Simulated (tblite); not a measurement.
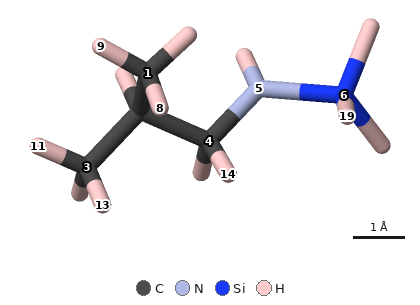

The input geometry (stick view, seen at a tilt; atoms are numbered from 1 in the order of the input).

# Molecular dynamics, with input and output: C$_{4}$H$_{13}$NSi (part 1 of 2)

- system: C$_{4}$H$_{13}$NSi, SMILES CC(C)CN[SiH3]
- method: GFN2-xTB Langevin dynamics, gas phase (tblite 0.8.0)

## The input
```
{"job": {"kind": "md", "xc": "GFN2-xTB", "basis": "xTB", "temperature": 400, "steps": 2000, "every": 50}, "charge": 0, "multiplicity": 1}
C     -1.377065     1.112567     0.060448
C     -0.973675    -0.279623    -0.416061
C     -2.012176    -1.319037    -0.004226
C      0.405469    -0.654501     0.143011
N      1.431415     0.243756    -0.324369
Si     2.765823     0.773779     0.610643
H     -0.594217     1.828816    -0.176509
H     -1.529406     1.112552     1.137834
H     -2.300441     1.429471    -0.419539
H     -0.901036    -0.266578    -1.510488
H     -2.991772    -1.053535    -0.394826
H     -1.746229    -2.303256    -0.384240
H     -2.078200    -1.376276     1.080319
H      0.382470    -0.597584     1.233061
H      0.633493    -1.696114    -0.130824
H      1.516063     0.222009    -1.329101
H      3.749886    -0.268800     0.949846
H      3.398933     1.799908    -0.214538
H      2.210861     1.301698     1.858635
```

The first line tells a small driver script what to run in tblite; the rest is the geometry in Å.

Hardware: 1 CPU thread, shared host.

Launched with:
```bash
OMP_NUM_THREADS=1 python <driver script> task.json out
```

## What the program printed
```
t/fs     T/K      E/eV
    0.0   325.0   -540.77217
   25.0   189.4   -540.24869
   50.0   226.5   -540.33434
   75.0   201.9   -540.12919
  100.0   301.1   -540.16510
  125.0   376.6   -539.94424
  150.0   379.9   -539.96736
  175.0   445.3   -540.03137
  200.0   435.7   -540.01067
  225.0   357.1   -539.66229
  250.0   465.9   -539.96344
  275.0   387.8   -539.89912
  300.0   475.3   -540.17077
  325.0   387.9   -539.80055
  350.0   383.2   -539.72343
  375.0   369.8   -539.93711
  400.0   320.2   -539.73017
  425.0   400.7   -539.89057
  450.0   513.1   -539.55828
  475.0   546.8   -539.89081
  500.0   438.5   -539.71747
  525.0   456.5   -539.59668
  550.0   494.9   -539.76919
  575.0   406.0   -539.61972
  600.0   589.8   -540.00625
  625.0   471.7   -539.66789
  650.0   611.0   -539.84088
  675.0   635.4   -539.82510
  700.0   452.5   -539.81603
  725.0   471.1   -539.85174
  750.0   383.3   -539.71802
  775.0   417.0   -539.97503
  800.0   365.8   -540.10043
  825.0   291.4   -540.14773
  850.0   327.4   -540.06096
  875.0   339.3   -539.97692
  900.0   358.9   -540.08657
  925.0   407.7   -540.23793
  950.0   254.4   -539.99436
  975.0   301.6   -540.08345
 1000.0   291.0   -539.81085
```

## Trajectory as extended XYZ (Å, eV, eV/Å), 25 of the 41 frames kept, from step=0 to step=40
```
19
Properties=species:S:1:pos:R:3:forces:R:3 step=0 time_fs=0.0 energy=-540.77217 temperature=325.0
C    -1.3771    1.1126    0.0604   -0.0042   0.0005  -0.0010
C    -0.9737   -0.2796   -0.4161   -0.0003   0.0023  -0.0007
C    -2.0122   -1.3190   -0.0042   -0.0019   0.0008  -0.0018
C     0.4055   -0.6545    0.1430    0.0008   0.0006   0.0032
N     1.4314    0.2438   -0.3244    0.0042   0.0030   0.0020
Si    2.7658    0.7738    0.6106   -0.0017  -0.0016   0.0025
H    -0.5942    1.8288   -0.1765   -0.0049  -0.0068   0.0050
H    -1.5294    1.1126    1.1378    0.0057  -0.0022  -0.0064
H    -2.3004    1.4295   -0.4195    0.0018  -0.0012   0.0057
H    -0.9010   -0.2666   -1.5105   -0.0056  -0.0034  -0.0018
H    -2.9918   -1.0535   -0.3948    0.0009   0.0026  -0.0016
H    -1.7462   -2.3033   -0.3842    0.0010   0.0010   0.0037
H    -2.0782   -1.3763    1.0803   -0.0046   0.0005  -0.0043
H     0.3825   -0.5976    1.2331   -0.0021   0.0012   0.0057
H     0.6335   -1.6961   -0.1308    0.0052   0.0021  -0.0026
H     1.5161    0.2220   -1.3291    0.0017   0.0004  -0.0022
H     3.7499   -0.2688    0.9498    0.0012  -0.0030   0.0024
H     3.3989    1.7999   -0.2145    0.0017   0.0024  -0.0033
H     2.2109    1.3017    1.8586    0.0011   0.0007  -0.0045
19
Properties=species:S:1:pos:R:3:forces:R:3 step=2 time_fs=50.0 energy=-540.33434 temperature=226.5
C    -1.4639    1.1195    0.3184   -0.5183  -1.0684  -0.9986
C    -1.0516   -0.2472   -0.2675   -0.7670   0.0323  -0.3066
C    -2.1114   -1.3435   -0.0856   -0.7810   0.6645  -0.2169
C     0.2815   -0.6955    0.2508    1.4716  -0.1462   1.2454
N     1.3192    0.2002   -0.2366    0.5799   0.3493   1.0000
Si    2.7460    0.6882    0.6430   -1.3502   0.9628  -0.2448
H    -0.7793    1.8572   -0.0750    0.1597   0.2194   0.4342
H    -1.4543    1.0199    1.3999   -0.2263   0.4994  -0.1448
H    -2.4602    1.3202   -0.1304    0.4574   0.1407   0.8053
H    -0.8880   -0.1022   -1.3328   -0.2617   0.0268  -0.4401
H    -3.1150   -1.1018   -0.4815    0.4902   0.4937  -0.0154
H    -1.7975   -2.1660   -0.7015    0.1883  -0.7604   0.3976
H    -2.3087   -1.5589    0.9649    0.5233  -0.3473  -0.1558
H     0.3136   -0.6455    1.3630   -0.1174  -0.0043  -0.5058
H     0.5758   -1.7355   -0.0084   -0.5721   0.2149  -0.0704
H     1.4875    0.0464   -1.2061   -0.0316   0.0104  -0.6660
H     3.6462   -0.3833    0.8294    0.8875  -0.8670   0.1490
H     3.2617    1.8440   -0.0845    0.1352  -0.1448  -0.3206
H     2.4415    1.2922    1.9457   -0.2675  -0.2756   0.0543
19
Properties=species:S:1:pos:R:3:forces:R:3 step=3 time_fs=75.0 energy=-540.12919 temperature=201.9
C    -1.4698    1.0124    0.4842    1.7781   0.5435  -0.0882
C    -1.1091   -0.2369   -0.2578    1.1871  -0.8662  -0.7421
C    -2.1826   -1.3006   -0.1097    0.3878  -0.2960   0.1917
C     0.2688   -0.6724    0.2724    0.1013  -1.7524  -0.3857
N     1.3007    0.1697   -0.2296   -0.2409   0.6135  -1.4774
Si    2.6624    0.7075    0.6459    0.6376  -0.6049  -0.8967
H    -0.6530    1.7991    0.2729   -1.2483  -1.0883   0.7099
H    -1.4744    0.6586    1.5283   -0.3665   1.0837  -0.2832
H    -2.3858    1.3564    0.0808   -0.9545   0.6006   0.2757
H    -0.9318   -0.0544   -1.3316   -0.3446   0.1077   0.0878
H    -3.0740   -0.9687   -0.5626   -1.0505   0.5115  -0.9692
H    -1.9081   -2.2459   -0.6036    0.0217   0.2993   0.6214
H    -2.4903   -1.3921    0.9275    0.5211  -0.5780   0.2309
H     0.2477   -0.7103    1.3680    0.2358   0.1678  -0.1983
H     0.5474   -1.7147   -0.0795   -0.6815   0.4370   0.3617
H     1.2040    0.2366   -1.2740    0.4580  -0.0875   1.4989
H     3.7728   -0.2861    0.9836   -0.4892   0.4562  -0.2035
H     3.1756    1.6624   -0.3628    0.0488  -0.0211   0.4965
H     1.9797    0.9938    1.8674   -0.0014   0.4734   0.7697
19
Properties=species:S:1:pos:R:3:forces:R:3 step=5 time_fs=125.0 energy=-539.94424 temperature=376.6
C    -1.3891    0.8526    0.6161   -2.0399  -2.5929   1.0999
C    -1.1085   -0.4271   -0.1439   -0.6796  -0.5044  -3.1097
C    -2.1689   -1.5371   -0.0844   -0.7229   1.4461   1.2324
C     0.2668   -0.9874   -0.0609    2.4724  -0.9809   0.5697
N     1.3313    0.0011   -0.3811   -0.1009  -0.5300   0.8032
Si    2.5692    0.6244    0.6524   -0.2024   0.2499   0.2766
H    -0.5153    1.3952    0.6177    1.3510   1.6526  -0.0878
H    -1.6233    0.5367    1.6520   -0.0628   0.5979  -0.2682
H    -2.2787    1.2630    0.1287    0.4553   0.5148   0.5097
H    -1.2077   -0.1135   -1.1848    0.2844   0.2889  -0.7157
H    -3.1567   -1.1140   -0.3634    0.5875  -0.3744   0.0295
H    -1.9736   -2.4352   -0.6205    0.3605  -0.2238  -0.6259
H    -2.2065   -1.7757    0.9542   -0.4388  -0.6199   0.8958
H     0.4456   -1.3902    0.9548    0.1289   0.4246  -0.0903
H     0.4659   -1.9218   -0.7052   -0.6671   1.2854   0.3077
H     1.0511    0.6717   -1.0648   -0.3760   0.0163  -0.5627
H     3.6842   -0.2401    0.9610    0.2327  -0.5607  -0.2285
H     3.1548    1.8709    0.1282   -0.2956  -0.1819  -0.2404
H     2.0781    0.9480    1.9896   -0.2866   0.0926   0.2045
19
Properties=species:S:1:pos:R:3:forces:R:3 step=7 time_fs=175.0 energy=-540.03137 temperature=445.3
C    -1.2763    0.4620    0.7275    0.9543  -0.5159  -1.4868
C    -1.1030   -0.6569   -0.3563   -0.8943  -1.3889   0.7857
C    -2.1035   -1.8350    0.0315    0.8373  -0.3162   1.0269
C     0.3952   -1.1927   -0.4082   -1.1317   0.8638   0.7909
N     1.2880   -0.0674   -0.5625    0.8164  -0.0248  -1.2624
Si    2.2977    0.4472    0.7258   -0.1399   0.2308   0.7598
H    -0.6150    1.3246    0.4356   -1.1571  -0.6457   0.3543
H    -0.9050    0.0630    1.6481    0.0762  -0.0497   0.6091
H    -2.3456    0.6528    0.8144    0.3871   0.5091  -0.0521
H    -1.5203   -0.2555   -1.2948    0.7309  -0.1964   0.0182
H    -3.1107   -1.4470    0.1446    0.0234   0.1901   0.0100
H    -2.1768   -2.6625   -0.6713    0.3442   0.3241  -0.4296
H    -1.8537   -2.3718    1.0102   -0.0032   1.0898  -1.0506
H     0.6085   -1.5694    0.5954   -0.2827  -0.2230   0.0922
H     0.5707   -2.0433   -1.0788   -0.2562   0.4848  -0.3011
H     1.5988    0.1174   -1.5386   -0.5100  -0.1986   1.0960
H     3.4907   -0.3404    1.0902   -0.2661  -0.2406  -0.0423
H     2.8057    1.7590    0.4806    0.3085   0.6878  -0.6407
H     1.4671    0.7757    1.9255    0.1629  -0.5803  -0.2775
19
Properties=species:S:1:pos:R:3:forces:R:3 step=8 time_fs=200.0 energy=-540.01067 temperature=435.7
C    -1.3575    0.3017    0.7190    0.2342  -0.0688  -1.1010
C    -1.1094   -0.8002   -0.3309   -1.6623   0.0259   0.8122
C    -2.0811   -1.9763   -0.0037   -0.3253  -0.6477   0.1929
C     0.3650   -1.2155   -0.4858   -0.5778  -0.8430  -0.8458
N     1.3831   -0.2197   -0.6123    0.3930  -0.2891   1.8571
Si    2.2350    0.4880    0.7357    0.2915   0.0274  -1.0279
H    -0.6759    1.0530    0.3759    0.3530   0.8948   0.4496
H    -1.1875    0.0487    1.7461    0.1283  -0.2978   0.2668
H    -2.3604    0.6864    0.5794   -0.1896   0.0107   0.2553
H    -1.5776   -0.3105   -1.2545    1.1352  -0.8733   0.5618
H    -3.0434   -1.4706    0.1119   -0.0571  -0.3279   0.1236
H    -2.2155   -2.6911   -0.8316    0.3576   0.3614   0.1159
H    -1.9493   -2.6406    0.9188    0.4557   1.3533  -1.0762
H     0.6590   -1.9467    0.2722   -0.1613   0.2533   0.1262
H     0.3257   -1.7414   -1.4490    0.3457  -0.4267  -0.0624
H     1.1881    0.3401   -1.3823   -0.1452   1.1125  -1.3977
H     3.3367   -0.3822    1.1889   -0.0600   0.0294  -0.1696
H     2.7942    1.7713    0.1634   -0.3643  -0.6156   0.4122
H     1.3050    0.5427    1.8335   -0.1512   0.3213   0.5071
19
Properties=species:S:1:pos:R:3:forces:R:3 step=10 time_fs=250.0 energy=-539.96344 temperature=465.9
C    -1.4128    0.1861    0.7679    0.5196  -1.0724  -1.4042
C    -1.2135   -0.8858   -0.4125   -0.5141   0.9103   2.0309
C    -2.0608   -2.1407   -0.0893    1.3738  -0.8219  -1.6650
C     0.3143   -1.2140   -0.3122   -0.9867   0.1263  -1.2709
N     1.1705   -0.0803   -0.4418   -0.8874  -0.9131   0.9104
Si    2.2741    0.3571    0.7195    1.1146   1.1232   1.6727
H    -0.7585    1.0726    0.6636   -0.2336  -0.7990   0.0352
H    -1.1773   -0.4166    1.6480   -0.1138   0.6964   0.1238
H    -2.4210    0.5371    0.7787   -0.6411   0.0507   0.1605
H    -1.6062   -0.5140   -1.3751    0.7710   0.0809   0.2894
H    -3.1191   -2.1135   -0.1932   -0.7471   0.7694  -0.8521
H    -1.6583   -2.9609   -0.7415   -0.5377   0.5666   0.2349
H    -1.9893   -2.5365    0.8741    0.8876  -0.1609   1.8436
H     0.5225   -1.6053    0.6570   -0.1249  -0.6412   0.5914
H     0.5727   -1.9343   -1.0908   -0.0011  -0.3876  -0.0212
H     1.1985    0.3035   -1.3139   -0.0156   1.0322  -2.5875
H     3.4181   -0.5357    0.9021   -0.0845  -0.3863   0.1910
H     2.9689    1.6045    0.3797   -0.2673   0.0722  -0.2190
H     1.4183    0.6154    1.9118    0.4883  -0.2459  -0.0640
19
Properties=species:S:1:pos:R:3:forces:R:3 step=12 time_fs=300.0 energy=-540.17077 temperature=475.3
C    -1.6297    0.1134    0.7238    0.7291   1.4020  -0.2127
C    -1.1423   -0.9870   -0.2533   -0.6743   0.7549   1.1900
C    -1.9600   -2.2187   -0.0523   -1.8251  -1.3058   0.6641
C     0.3169   -1.3360   -0.0678    1.5939   1.0023   0.5196
N     1.0905   -0.0893   -0.1848    1.6784  -0.0330   0.8929
Si    2.5866    0.3703    0.6509   -0.8941  -0.5784  -0.1386
H    -1.0879    1.0915    0.5585   -0.3612  -0.9836  -0.2334
H    -1.3904   -0.0881    1.7659   -0.3877  -0.4821  -0.0723
H    -2.6917    0.3620    0.5742    0.3881  -0.4751   0.2115
H    -1.2972   -0.5563   -1.2410    0.1522  -0.2420  -0.3336
H    -3.0444   -2.1093   -0.2731    0.5804   0.4109   0.0916
H    -1.6784   -3.0785   -0.6385    0.5406  -0.0781  -0.4931
H    -1.9253   -2.5879    0.9889    0.1586   0.4374  -0.2536
H     0.6697   -1.7595    0.9392   -1.0792   0.4066  -1.2280
H     0.5744   -2.0686   -0.8523    0.2276   0.1117   0.1499
H     0.9270    0.5156   -0.9788   -0.3754  -0.5579  -0.0899
H     3.7708   -0.5206    0.6453   -0.3920  -0.2292   0.0606
H     3.0383    1.4462   -0.1790    0.0849   0.6991  -0.3228
H     2.3891    0.8155    2.0600   -0.1449  -0.2598  -0.4022
19
Properties=species:S:1:pos:R:3:forces:R:3 step=13 time_fs=325.0 energy=-539.80055 temperature=387.9
C    -1.6921    0.0389    0.7862    2.3642   1.4477   1.9550
C    -1.1476   -0.9424   -0.2442   -0.2104  -1.5633   1.1837
C    -1.9286   -2.2812    0.0050    2.5303  -0.6612  -2.0637
C     0.3898   -1.3454    0.0070   -1.1050  -0.2727  -0.6609
N     1.1988   -0.2032   -0.0513   -0.7822   1.1722  -1.0617
Si    2.6641    0.3303    0.5274    1.6548  -0.2003   1.0132
H    -1.1810    1.0542    0.7255   -0.4731  -1.0439  -0.2910
H    -1.4561   -0.2402    1.8804   -0.4340  -0.1226  -1.6523
H    -2.7325    0.2273    0.7081   -0.8124  -0.1527  -0.2329
H    -1.3590   -0.4872   -1.2522    0.5464  -0.8126   0.7422
H    -2.9494   -2.3229   -0.0460   -2.6493   1.0010  -0.1233
H    -1.6543   -3.0101   -0.8042    0.2519   0.4437   0.5605
H    -1.6824   -2.7514    0.9299    0.5808   0.0302   0.6792
H     0.5819   -1.8355    0.9547   -0.5748   0.0743   0.4811
H     0.7548   -2.0971   -0.7292   -0.6145   0.2056  -0.2106
H     0.8686    0.4129   -0.7653   -0.3684   0.2362  -0.4814
H     3.5825   -0.8433    0.4497    0.0090   0.4587   0.0366
H     3.0606    1.5439   -0.1910    0.0044  -0.1985  -0.1723
H     2.5162    0.7477    1.9199    0.0824  -0.0419   0.2986
19
Properties=species:S:1:pos:R:3:forces:R:3 step=15 time_fs=375.0 energy=-539.93711 temperature=369.8
C    -1.5069    0.0356    0.8719   -0.7887  -0.6976   0.5772
C    -1.0466   -1.1225   -0.0620   -1.8876   0.5597   0.9300
C    -1.9730   -2.3728    0.0877   -1.5215   1.1153   0.9855
C     0.4358   -1.2345    0.2401    0.2570  -2.8759  -1.9409
N     1.0822   -0.0412   -0.1968    1.6941  -0.1438   0.9996
Si    2.7389    0.2340    0.3186   -0.4168  -0.2700   0.8300
H    -0.7456    0.7946    0.8770   -0.1052   0.4552  -0.2656
H    -1.5998   -0.3023    1.8912    0.4210  -0.5230   0.5683
H    -2.5236    0.4161    0.7268    0.3736   0.1466  -0.8432
H    -1.2819   -0.7270   -1.0648    0.6928  -0.3568  -0.0342
H    -3.0460   -1.9880    0.0873    1.1286  -0.1116   0.1629
H    -2.0043   -3.0290   -0.7514    0.7545  -0.4755  -0.5429
H    -1.9173   -2.9660    1.0249    0.5465   0.5607  -0.5994
H     0.6665   -1.5165    1.2585   -0.2122   0.5623   0.4114
H     0.8165   -2.2194   -0.3317   -0.3359   1.5437   0.4917
H     0.7855    0.1726   -1.1189   -0.0102   0.2768  -0.7448
H     3.7415   -0.8978    0.1490   -0.6186   0.4836   0.0571
H     3.3141    1.4169   -0.2996   -0.1681   0.0629  -0.2481
H     2.5370    0.5386    1.8010    0.1966  -0.3126  -0.7948
19
Properties=species:S:1:pos:R:3:forces:R:3 step=17 time_fs=425.0 energy=-539.89057 temperature=400.7
C    -1.6424    0.0552    1.0966    0.0302  -0.6875   0.8414
C    -1.1136   -0.9506    0.0771   -0.0449   1.8665  -0.9538
C    -1.7763   -2.2689    0.0080    0.1750  -1.1489   0.3683
C     0.3686   -1.2457    0.2344    0.6007   2.6513   0.7789
N     1.1649   -0.1106   -0.3473    1.2730  -1.0090   2.5094
Si    2.7518    0.2047    0.3091    0.3670  -0.0175  -0.6662
H    -1.0280    0.9402    0.9967   -0.1672   0.2299   0.1785
H    -1.5941   -0.3133    2.1407    0.2691   0.0704  -0.5156
H    -2.6931    0.2611    0.9292   -0.0362   0.2337  -0.2654
H    -1.2654   -0.3937   -0.8858    0.2764  -0.5815   0.2386
H    -2.7737   -2.2780   -0.3554   -0.7236   0.1532  -0.6293
H    -1.1006   -2.9030   -0.5989   -1.0225  -0.1500   0.2658
H    -1.8415   -2.6397    1.0205    0.1663  -0.5487   0.2938
H     0.6222   -1.3223    1.3434   -0.1149   0.1588  -1.3734
H     0.5373   -2.1783   -0.2258    0.8974  -0.9462  -0.6086
H     1.0949    0.1412   -1.2979   -0.7091  -0.3309  -0.9800
H     4.0904   -0.3464   -0.1353   -0.7627  -0.3379  -0.0707
H     3.1034    1.5897    0.1940   -0.2499   0.8482  -0.3838
H     2.6917    0.0210    1.7129   -0.2241  -0.4539   0.9720
19
Properties=species:S:1:pos:R:3:forces:R:3 step=18 time_fs=450.0 energy=-539.55828 temperature=513.1
C    -1.7105    0.1021    1.0889   -2.0386  -2.4994   1.1951
C    -1.1549   -0.8400    0.0031   -1.7219   0.2718   1.3428
C    -1.8710   -2.2576    0.0852   -0.2408   2.7761   1.3821
C     0.2932   -1.0142    0.3216    1.5090   0.7588  -0.8030
N     1.3111   -0.1387   -0.3001   -0.0993   0.7905   0.2677
Si    2.8427    0.3468    0.3382   -1.0271  -1.1158   1.1351
H    -1.2527    1.0274    1.1738    0.7412   1.6478  -0.4504
H    -1.5128   -0.3946    2.0860   -0.2825   0.3259  -0.8483
H    -2.8319    0.1968    1.0535    1.0448   0.1415  -0.2363
H    -1.2907   -0.4081   -0.9580   -0.2294   0.3309  -0.9655
H    -2.9746   -2.1690    0.0754    0.8039  -0.0706  -0.2512
H    -1.4660   -2.8688   -0.6371    0.3182  -1.2218  -1.8315
H    -1.5547   -2.6675    1.0224   -0.1483  -0.2917   0.7249
H     0.4208   -0.8444    1.4060    0.3637  -0.8617  -0.6298
H     0.4702   -1.9702   -0.1153    0.8874  -1.3377   0.5867
H     1.2993    0.1109   -1.2924   -0.8900  -0.6485   0.4868
H     3.7850   -0.4494   -0.4430    0.4957   0.1174   0.1102
H     2.8556    1.7721    0.0219    0.3498   0.1240   0.2443
H     2.8135   -0.1825    1.8518    0.1644   0.7624  -1.4596
19
Properties=species:S:1:pos:R:3:forces:R:3 step=20 time_fs=500.0 energy=-539.71747 temperature=438.5
C    -1.7619    0.4064    0.8148    2.7382   1.4825   1.3703
C    -0.9814   -0.6794    0.0182   -1.0803   0.0711   1.2318
C    -1.8143   -1.9547    0.1234    1.2325  -2.0045  -1.1588
C     0.5122   -0.9950    0.4568   -1.1306   1.8911  -2.3018
N     1.2992    0.0613   -0.1808    1.8577   0.4545   1.7120
Si    2.8911    0.6450    0.3312   -0.7468  -1.8100   0.9937
H    -1.1415    1.3689    0.9002   -0.5186  -1.1362  -0.4336
H    -1.9059    0.1620    1.8555   -0.1985  -0.5216   0.3079
H    -2.6881    0.7204    0.4067   -0.6832  -0.2503  -0.6611
H    -1.1068   -0.2154   -0.9525    0.7808  -0.6278  -0.7615
H    -2.8361   -1.7635    0.3776   -0.4235   0.0338  -0.1314
H    -1.7310   -2.4999   -0.8846   -0.4547   0.5887   1.3470
H    -1.4020   -2.6957    0.8709   -0.3655   0.9995  -0.5990
H     0.5542   -0.7942    1.5026    0.3600  -0.7722   0.7181
H     0.8507   -1.9592    0.0123   -0.4769   0.2707   0.9598
H     1.0277    0.1561   -1.1192   -0.0565   0.1723  -1.2445
H     4.1437   -0.2049    0.1419   -0.6823   0.0025   0.1214
H     3.2844    1.7511   -0.4483   -0.1415   1.1073  -0.5810
H     2.7653    0.7886    1.8389   -0.0101   0.0487  -0.8894
```

Time and hardware: the tblite run behind this (19 atoms in its input) took 41 s (wall time) on one thread of Intel Xeon at 2.5 GHz, with a peak memory of 0.18 GiB. The machine was shared, so the time is rough.
